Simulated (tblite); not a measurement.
# Run report: C$_{3}$H$_{8}$Al$_{2}$N$_{2}$, geometry relaxation (part 1 of 2)

System: C$_{3}$H$_{8}$Al$_{2}$N$_{2}$, SMILES C[N]1C=C[N]([AlH2])[AlH]1.
Method: GFN2-xTB geometry optimisation, gas phase (tblite 0.8.0).

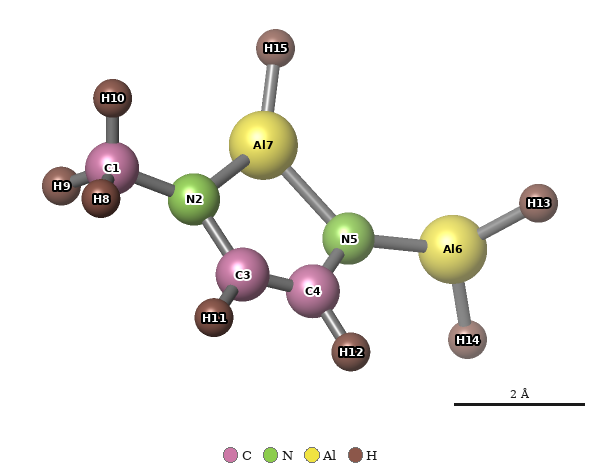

*The input geometry (ball-and-stick view, seen at a tilt; atoms are numbered from 1 in the order of the input). Sticks mark near contacts.*

Bond lengths as drawn: Al–H 1.56 to 1.61 Å, Al–N 1.91 to 1.96 Å, C–C 1.26 Å, C–H 1.10 to 1.15 Å and C–N 1.40 to 1.46 Å.

The input:
```
{"job": {"kind": "relax", "xc": "GFN2-xTB", "basis": "xTB"}, "charge": 0, "multiplicity": 1}
C     -2.769700    -0.034100    -0.016100
N     -1.310300    -0.072800    -0.015900
C     -0.426900    -0.962200     0.672900
C      0.818800    -0.843400     0.563700
N      1.424300     0.150200    -0.206700
Al     3.265700     0.538900    -0.532100
Al    -0.108000     1.121600    -0.953500
H     -3.154800    -0.580900     0.882700
H     -3.103600    -0.502400    -0.952500
H     -3.157100     0.988000     0.069500
H     -0.914400    -1.771100     1.303200
H      1.510500    -1.567800     1.121300
H      4.000900     1.600300     0.433400
H      4.173900    -0.679100    -1.041000
H     -0.253700     2.622900    -1.350600
```

The first line tells a small driver script what to run in tblite; the rest is the geometry in Å.

Run as:
```bash
OMP_NUM_THREADS=1 python <driver script> task.json out
```

What the program printed:
```
step      E/eV     max force
  0    -502.66241    7.495
  1    -503.08131    4.684
  2    -503.43238    1.925
  3    -503.62469    1.999
  4    -503.72380    1.271
  5    -503.86136    0.695
  6    -503.87841    0.311
  7    -503.88820    0.273
  8    -503.89486    0.300
  9    -503.90371    0.242
 10    -503.90992    0.250
 11    -503.91611    0.223
 12    -503.92189    0.261
 13    -503.92746    0.260
 14    -503.93163    0.150
 15    -503.93431    0.127
 16    -503.93673    0.135
 17    -503.94004    0.194
 18    -503.94353    0.174
 19    -503.94608    0.110
 20    -503.94774    0.123
 21    -503.94941    0.124
 22    -503.95191    0.164
 23    -503.95496    0.165
 24    -503.95733    0.115
 25    -503.95881    0.083
 26    -503.96023    0.111
 27    -503.96180    0.123
 28    -503.96337    0.092
 29    -503.96472    0.092
 30    -503.96593    0.082
 31    -503.96719    0.110
 32    -503.96858    0.095
 33    -503.96991    0.094
 34    -503.97123    0.100
 35    -503.97284    0.126
 36    -503.97473    0.147
 37    -503.97654    0.128
 38    -503.97807    0.095
 39    -503.97969    0.114
 40    -503.98213    0.165
 41    -503.98597    0.202
 42    -503.99049    0.198
 43    -503.99339    0.157
 44    -503.99282    0.303
 45    -503.99775    0.152
 46    -503.99962    0.121
 47    -504.00231    0.090
 48    -504.00360    0.085
 49    -504.00474    0.079
 50    -504.00575    0.073
 51    -504.00675    0.061
 52    -504.00740    0.058
 53    -504.00776    0.047
 54    -504.00811    0.043
 55    -504.00848    0.049
 56    -504.00900    0.059
 57    -504.00966    0.061
 58    -504.01027    0.053
 59    -504.01063    0.049
 60    -504.01093    0.055
 61    -504.01131    0.056
 62    -504.01176    0.048
 63    -504.01215    0.048
 64    -504.01248    0.053
 65    -504.01285    0.056
 66    -504.01330    0.058
 67    -504.01369    0.056
 68    -504.01388    0.033
 69    -504.01395    0.026
 70    -504.01401    0.030
 71    -504.01412    0.036
 72    -504.01426    0.040
 73    -504.01438    0.032
 74    -504.01444    0.017
 75    -504.01446    0.013
 76    -504.01448    0.012
 77    -504.01449    0.012
 78    -504.01450    0.007
```

Trajectory as extended XYZ (Å, eV, eV/Å), 15 of the 79 frames kept, from step=0 to step=78:
```
15
Properties=species:S:1:pos:R:3:forces:R:3 step=0 energy=-502.66241
C    -2.7697   -0.0341   -0.0161    0.4030  -1.0730   0.8720
N    -1.3103   -0.0728   -0.0159    1.4790   1.7140  -0.9680
C    -0.4269   -0.9622    0.6729   -7.3620  -1.0980   0.8770
C     0.8188   -0.8434    0.5637    6.2830  -0.8980   0.6090
N     1.4243    0.1502   -0.2067    0.7510   2.1510  -1.7370
Al    3.2657    0.5389   -0.5321   -0.9710  -1.3370   1.6290
Al   -0.1080    1.1216   -0.9535    0.1780  -1.6920   2.0190
H    -3.1548   -0.5809    0.8827    0.1540   0.1400  -0.7440
H    -3.1036   -0.5024   -0.9525   -0.4250   0.0820   0.3640
H    -3.1571    0.9880    0.0695    0.2780  -0.1070  -0.2260
H    -0.9144   -1.7711    1.3032    0.5090   0.9940  -0.7710
H     1.5105   -1.5678    1.1213   -0.7830   1.0090  -0.8320
H     4.0009    1.6003    0.4334   -0.3030  -0.1150  -0.7110
H     4.1739   -0.6791   -1.0410   -0.2290   0.6490  -0.2450
H    -0.2537    2.6229   -1.3506    0.0390  -0.4190  -0.1370
15
Properties=species:S:1:pos:R:3:forces:R:3 step=6 energy=-503.87841
C    -2.7231   -0.0568   -0.0037   -0.1830  -0.0230   0.0080
N    -1.2791    0.0043   -0.0319   -0.0320   0.0840  -0.0930
C    -0.4828   -0.9339    0.6450    0.2070  -0.0010  -0.0020
C     0.8522   -0.8206    0.5473   -0.2360  -0.1180   0.0600
N     1.4319    0.2224   -0.2754    0.1300  -0.1080   0.1110
Al    3.2263    0.4012   -0.3416    0.1300  -0.0300   0.0120
Al   -0.0665    1.0973   -0.7910   -0.0910   0.2870   0.0790
H    -3.1170   -0.6043    0.8515    0.1820  -0.1020   0.1730
H    -3.1405   -0.5097   -0.9056    0.0560  -0.1730  -0.1200
H    -3.1160    0.9570    0.0451   -0.0490   0.1510   0.0230
H    -0.9379   -1.7053    1.2501   -0.1280   0.0500  -0.0540
H     1.5070   -1.5081    1.0645    0.1200   0.0200  -0.0630
H     3.9492    1.5778    0.3445   -0.0670   0.0530   0.0560
H     4.1337   -0.6048   -1.0711   -0.0440  -0.0940  -0.0560
H    -0.2419    2.4915   -1.3496    0.0050   0.0040  -0.1350
15
Properties=species:S:1:pos:R:3:forces:R:3 step=11 energy=-503.91611
C    -2.7352   -0.0606   -0.0028    0.1520  -0.0360   0.0240
N    -1.2864    0.0237   -0.0464    0.1370   0.0220   0.0510
C    -0.4910   -0.9245    0.6342    0.0050  -0.0400  -0.0080
C     0.8439   -0.8322    0.5468    0.0230   0.0310  -0.0270
N     1.4410    0.2176   -0.2561   -0.0220   0.0700   0.0420
Al    3.2415    0.3821   -0.3237   -0.0680   0.0400  -0.0630
Al   -0.0561    1.1430   -0.7364    0.0400   0.1590  -0.0460
H    -3.0656   -0.6211    0.8780    0.0010   0.0750  -0.0760
H    -3.1293   -0.5465   -0.9066   -0.0040   0.0200   0.1630
H    -3.1308    0.9597    0.0464   -0.0950  -0.2010  -0.0200
H    -0.9766   -1.6862    1.2296   -0.0300   0.0220  -0.0510
H     1.5298   -1.5066    1.0476   -0.1600  -0.0370  -0.0120
H     3.9290    1.5901    0.3546   -0.0060  -0.0420   0.0330
H     4.1212   -0.6277   -1.0896   -0.0160  -0.0370   0.0230
H    -0.2397    2.4972   -1.3974    0.0420  -0.0470  -0.0340
15
Properties=species:S:1:pos:R:3:forces:R:3 step=17 energy=-503.94004
C    -2.7104   -0.0709    0.0076   -0.0630   0.0060   0.0140
N    -1.2666    0.0607   -0.0418   -0.1550   0.0020   0.0580
C    -0.4895   -0.9160    0.6162   -0.1490   0.0900  -0.0330
C     0.8416   -0.8299    0.5389    0.0570   0.0310  -0.0120
N     1.4390    0.2430   -0.2262   -0.0330   0.0890  -0.0200
Al    3.2359    0.3811   -0.3319   -0.0530  -0.0100   0.0350
Al   -0.0420    1.2028   -0.7080    0.0510  -0.1830   0.0390
H    -3.0233   -0.6228    0.8982    0.0320   0.0200   0.0060
H    -3.1097   -0.5879   -0.8739    0.0940  -0.0440   0.0400
H    -3.1689    0.9197    0.0409    0.0220  -0.0120  -0.0150
H    -1.0054   -1.6716    1.1928    0.0660  -0.0310  -0.0510
H     1.5001   -1.5288    1.0340    0.0400  -0.0420  -0.0110
H     3.9142    1.5765    0.3704    0.0540  -0.0110   0.0030
H     4.1001   -0.6502   -1.0885   -0.0040   0.0000   0.0050
H    -0.2197    2.5024   -1.4507    0.0400   0.0960  -0.0570
15
Properties=species:S:1:pos:R:3:forces:R:3 step=22 energy=-503.95191
C    -2.7153   -0.0773    0.0222    0.0130   0.0010   0.0100
N    -1.2808    0.0963   -0.0198    0.0970   0.0390  -0.0020
C    -0.4986   -0.8941    0.6032    0.1250  -0.0720   0.0390
C     0.8353   -0.8175    0.5321   -0.0550   0.0090  -0.0060
N     1.4333    0.2747   -0.2055    0.0310  -0.0310   0.0100
Al    3.2266    0.3801   -0.3241    0.0870   0.0000   0.0360
Al   -0.0430    1.2130   -0.7092   -0.0840   0.1160  -0.0790
H    -3.0020   -0.6201    0.9236   -0.0820   0.0040   0.0750
H    -3.0732   -0.6348   -0.8475   -0.0640  -0.0500  -0.0330
H    -3.1953    0.8994    0.0293   -0.0880   0.0350  -0.0330
H    -0.9983   -1.6786    1.1506   -0.0520  -0.0490   0.0040
H     1.4811   -1.5445    1.0104    0.0200   0.0690  -0.0730
H     3.9291    1.5586    0.3798    0.0470   0.0030   0.0110
H     4.0817   -0.6603   -1.0815   -0.0280  -0.0040   0.0030
H    -0.1852    2.5131   -1.4857    0.0350  -0.0700   0.0390
15
Properties=species:S:1:pos:R:3:forces:R:3 step=28 energy=-503.96337
C    -2.7250   -0.0842    0.0393   -0.0100  -0.0070   0.0000
N    -1.2883    0.1234    0.0095   -0.0570  -0.0350  -0.0310
C    -0.4955   -0.8901    0.5967   -0.0620   0.0390  -0.0460
C     0.8359   -0.7989    0.5174    0.0200  -0.0240  -0.0170
N     1.4342    0.3097   -0.1943   -0.0390  -0.0060   0.0130
Al    3.2361    0.3814   -0.2971   -0.0740   0.0330  -0.0150
Al   -0.0555    1.2276   -0.7179    0.0210  -0.0330   0.0720
H    -3.0172   -0.5967    0.9617   -0.0020   0.0530  -0.0340
H    -3.0596   -0.6884   -0.8138    0.0000   0.0030   0.0750
H    -3.2440    0.8761   -0.0019    0.0710  -0.0390  -0.0260
H    -1.0037   -1.6981    1.1076    0.0790   0.0450  -0.0170
H     1.4917   -1.5376    0.9594    0.0370  -0.0040  -0.0080
H     3.9737    1.5429    0.3956    0.0420  -0.0010   0.0380
H     4.0531   -0.6726   -1.0718    0.0020  -0.0360   0.0090
H    -0.1403    2.5133   -1.5122   -0.0280   0.0120  -0.0140
15
Properties=species:S:1:pos:R:3:forces:R:3 step=33 energy=-503.96991
C    -2.7329   -0.0934    0.0539    0.0120   0.0140  -0.0090
N    -1.3005    0.1386    0.0156    0.0370  -0.0310  -0.0300
C    -0.4927   -0.8810    0.5721    0.0230  -0.0510   0.0160
C     0.8395   -0.7915    0.4960   -0.0130   0.0400  -0.0230
N     1.4287    0.3412   -0.1797    0.0240   0.0530  -0.0330
Al    3.2297    0.3952   -0.2837    0.0520  -0.0220   0.0180
Al   -0.0650    1.2494   -0.6985   -0.0180   0.0320  -0.0140
H    -3.0305   -0.5598    0.9970    0.0430   0.0280   0.0370
H    -3.0558   -0.7448   -0.7648    0.0040  -0.0510  -0.0080
H    -3.2638    0.8522   -0.0425    0.0220   0.0680  -0.0260
H    -0.9892   -1.6997    1.0678   -0.0230  -0.0810   0.0410
H     1.5075   -1.5359    0.9134   -0.0580   0.0060  -0.0050
H     4.0197    1.5195    0.4225   -0.0220  -0.0180   0.0050
H     4.0178   -0.6914   -1.0521   -0.0290   0.0080   0.0140
H    -0.1170    2.5094   -1.5388   -0.0550   0.0080   0.0160
15
Properties=species:S:1:pos:R:3:forces:R:3 step=39 energy=-503.97969
C    -2.7340   -0.0950    0.0580    0.0210  -0.0070   0.0140
N    -1.3013    0.1157   -0.0028    0.0430   0.0690  -0.0030
C    -0.4850   -0.8979    0.5488    0.0560   0.0260  -0.0130
C     0.8450   -0.7744    0.4649   -0.0120  -0.0470   0.0480
N     1.4256    0.3826   -0.1853   -0.0260  -0.0850   0.0480
Al    3.2310    0.4033   -0.2609   -0.0170  -0.0380   0.0290
Al   -0.0836    1.2700   -0.6801   -0.0360   0.0350  -0.1020
H    -3.0291   -0.4874    1.0356    0.0020   0.0370   0.0280
H    -3.0647   -0.8060   -0.7084   -0.0130   0.0220   0.0140
H    -3.2430    0.8560   -0.1044   -0.0050  -0.0480  -0.0350
H    -0.9620   -1.7289    1.0527    0.0240   0.0400  -0.0790
H     1.5119   -1.5247    0.8705    0.0680   0.0110   0.0060
H     4.0599    1.4907    0.4582   -0.0370  -0.0100   0.0040
H     3.9752   -0.7116   -1.0250    0.0090  -0.0100  -0.0040
H    -0.1503    2.5153   -1.5436   -0.0770   0.0060   0.0460
```

Run time: the GFN2-xTB geometry optimisation behind this (15 atoms in its input) took 0.99 s of wall time on one thread of Intel Xeon Platinum 8259CL, with a peak memory of 0.18 GiB. The host was shared with other jobs, which can slow a run.
